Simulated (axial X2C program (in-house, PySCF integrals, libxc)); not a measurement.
**Run report: RfLi, relativistic diatomic calculation**

- system: RfLi, single determinant with Ω = 3/2.
- method: HF, two-component X2C with atomic mean-field Coulomb and Gaunt terms, Rf dyall-v2z, Li dyall-v2z (cores contracted) (axial X2C program (in-house, PySCF integrals, libxc))

What the run reported:

| quantity | value |
| --- | --- |
| outcome | not converged |
| hardware | 1 CPU thread, shared host |
| wall time | 70 s |

Diagnosis:

This input holds a deliberate fault: few virtuals (ecut = 1.0). The run did not meet its convergence test, so its last values are not results. Hartree–Fock lacks correlation, so it usually binds too weakly. To bear in mind: some points did not converge.

Input:
```
{"zs": [104, 3], "q": 0, "bas": ["dyall-v2z", "dyall-v2z"], "levels": ["PBE0", "HF", "PBEsol", "PBE"], "cc": false, "r0": 2.9, "npts": 10, "nst": 2, "ntry": 6, "opt": {"ecut": 1.0}}
```

The line is the task of a batch: nuclear charges, charge, bases, the levels to run, a first guess of the distance and further settings. This report covers HF with spin-orbit coupling. The log is that of the reference distance 2.87 Å.

The run was one of a batch that the task file lists, launched with:
```bash
python <driver script> task.json out
```

Output:
```
two-component X2C + atomic mean field  HF
basis functions 184  fitting functions 1011  grid points 5086
iter        total energy     max residual
   1     -38635.196882286     1.66e+00
   2     -38635.242685099     1.51e-02
   3     -38635.245633490     5.89e-03
   4     -38635.247315625     5.28e-03
   5     -38635.248773273     4.70e-03
   6     -38635.250659938     4.07e-03
   7     -38635.252481104     3.46e-03
   8     -38635.254933186     2.79e-03
   9     -38635.256345467     2.58e-03
  10     -38635.258104428     2.63e-03
  11     -38635.259167035     2.62e-03
  12     -38635.260245164     2.32e-03
  13     -38635.261031479     2.20e-03
  14     -38635.261927213     1.60e-03
  15     -38635.262301030     1.36e-03
  16     -38635.262796305     9.47e-04
  17     -38635.263056414     9.98e-04
  18     -38635.263227570     1.03e-03
  19     -38635.263406720     1.05e-03
  20     -38635.263532526     1.04e-03
  21     -38635.263651492     1.01e-03
  22     -38635.263780831     9.68e-04
  23     -38635.263885732     9.34e-04
  24     -38635.264145226     9.27e-04
  25     -38635.264225733     8.55e-04
  26     -38635.264264792     8.44e-04
  27     -38635.264296010     8.42e-04
  28     -38635.264359855     8.34e-04
  29     -38635.264336463     8.71e-04
  30     -38635.264385915     8.44e-04
  31     -38635.264429617     8.61e-04
  32     -38635.264430905     8.81e-04
  33     -38635.264372239     8.96e-04
  34     -38635.264230370     9.24e-04
  35     -38635.264235207     8.69e-04
  36     -38635.264190622     8.89e-04
  37     -38635.264170447     8.85e-04
  38     -38635.264180001     8.72e-04
  39     -38635.264185124     8.67e-04
  40     -38635.264199112     8.57e-04
  41     -38635.264215957     8.50e-04
  42     -38635.264263045     8.31e-04
  43     -38635.264273106     8.42e-04
  44     -38635.264269905     8.49e-04
  45     -38635.264256241     8.55e-04
  46     -38635.264254592     8.51e-04
  47     -38635.264251559     8.51e-04
  48     -38635.264237275     8.56e-04
  49     -38635.264202263     8.66e-04
  50     -38635.264252569     8.32e-04
  51     -38635.264276490     8.37e-04
  52     -38635.264269131     8.53e-04
  53     -38635.264265531     8.53e-04
  54     -38635.264239335     8.62e-04
  55     -38635.264213020     8.62e-04
  56     -38635.264199023     8.56e-04
  57     -38635.264158066     8.66e-04
  58     -38635.264154729     8.49e-04
  59     -38635.264166058     8.36e-04
  60     -38635.264172260     8.37e-04
  61     -38635.264219062     8.13e-04
  62     -38635.264258066     8.12e-04
  63     -38635.264228817     8.48e-04
  64     -38635.264240498     8.43e-04
  65     -38635.264236241     8.48e-04
  66     -38635.264185263     8.61e-04
  67     -38635.264108543     8.83e-04
  68     -38635.264059825     8.78e-04
  69     -38635.264085168     8.45e-04
  70     -38635.264102831     8.38e-04
  71     -38635.264091401     8.52e-04
  72     -38635.264276113     8.35e-04
  73     -38635.264364059     8.21e-04
  74     -38635.264237524     8.92e-04
  75     -38635.264459699     8.52e-04
  76     -38635.264285884     9.27e-04
  77     -38635.264271073     8.96e-04
  78     -38635.264227954     8.93e-04
  79     -38635.264250176     8.62e-04
  80     -38635.264382950     8.15e-04
NOT converged
one-electron -52269.10405168  Coulomb 14232.60610937  exact exchange -608.74517926  xc functional 0.00000000  nuclear repulsion 57.52727868  atomic mean-field constant -47.54854006
```

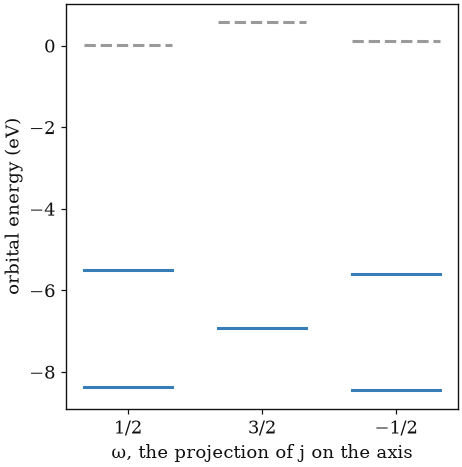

**Figure 1.** Orbital energies near the frontier at 2.87 Å, filled (solid) and empty (dashed). The highest filled spinor (1/2; 76 % Rf p, 14 % Li s) lies at −5.51 eV, the lowest empty one (1/2; 54 % Li p, 33 % Li s) at 0.01 eV.
